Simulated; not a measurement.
C4H11P (tert-butylphosphine): methods side by side

C4H11P has 16 atoms, charge 0, and is taken as a singlet. SMILES: `CC(C)(C)P`. The shape is that of a PBE0-D4/def2-TZVP optimisation. This is one conformer, not always the lowest.

```
atom    x (Å)    y (Å)    z (Å)
   C  -0.7418   0.5823  -1.0511
   C   0.0359  -0.0304   0.1056
   C   1.4795   0.4662   0.0871
   C   0.0122  -1.5535   0.0037
   P  -0.6806   0.4213   1.7749
   H  -0.7422   1.6735  -0.9971
   H  -0.2904   0.2932  -2.0075
   H  -1.7809   0.2449  -1.0555
   H   2.0609   0.0411   0.9090
   H   1.5290   1.5557   0.1653
   H   1.9627   0.1776  -0.8520
   H  -1.0106  -1.9398   0.0197
   H   0.5629  -2.0195   0.8247
   H   0.4741  -1.8731  -0.9361
   H  -0.8292   1.8156   1.5389
   H  -2.0417   0.1448   1.4705
```

Each level gives the energy change with the C1–H8 bond stretched from 1.092 to 1.966 Å (eV). The values are calculated.

```json
{"level": "HF/6-31G* (spherical functions) (restricted)", "kind": "Hartree–Fock", "program": "unnamed code", "value (eV)": "3.90", "CPU time (all runs)": "9.2 s"}
{"level": "SVWN5/6-31G* (spherical functions) (restricted)", "kind": "LDA", "program": "unnamed code", "value (eV)": "3.19", "CPU time (all runs)": "16 s"}
{"level": "B3LYP/6-31G* (spherical functions) (restricted)", "kind": "global hybrid", "program": "unnamed code", "value (eV)": "3.34", "CPU time (all runs)": "28 s"}
{"level": "B3LYP/6-31G* (Cartesian functions) (restricted)", "kind": "global hybrid", "program": "unnamed code", "value (eV)": "3.34", "CPU time (all runs)": "28 s"}
{"level": "CAM-B3LYP/6-31G* (spherical functions) (restricted)", "kind": "range-separated hybrid", "program": "unnamed code", "value (eV)": "3.51", "CPU time (all runs)": "30 s"}
{"level": "wB97X/6-31G* (spherical functions) (restricted)", "kind": "range-separated hybrid", "program": "unnamed code", "value (eV)": "3.58", "CPU time (all runs)": "99 s"}
{"level": "PBE-QIDH/6-31G* (spherical functions) (restricted)", "kind": "double hybrid", "program": "unnamed code", "value (eV)": "3.62", "CPU time (all runs)": "40 s"}
{"level": "CCSD/6-31G* (spherical functions) (restricted)", "kind": "coupled cluster or CI", "program": "unnamed code", "value (eV)": "3.22", "CPU time (all runs)": "58 s"}
```

The first shape isn't each level's own minimum. The values span 3.19 to 3.90 eV. CPU times are rough (shared hosts).

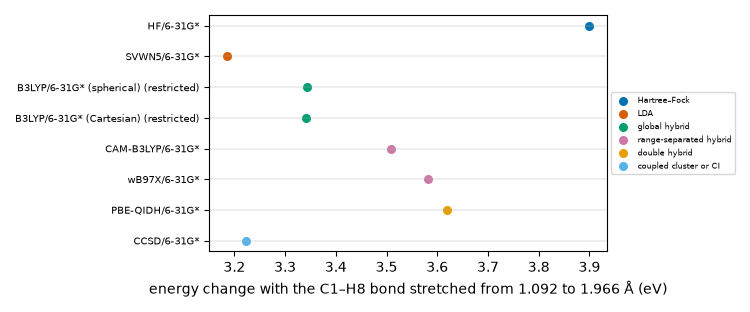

The values of the table, level by level.

Hardware used for the timed runs behind this: one thread of Arm Neoverse V1. The machines were shared with other jobs. The program was a development build.
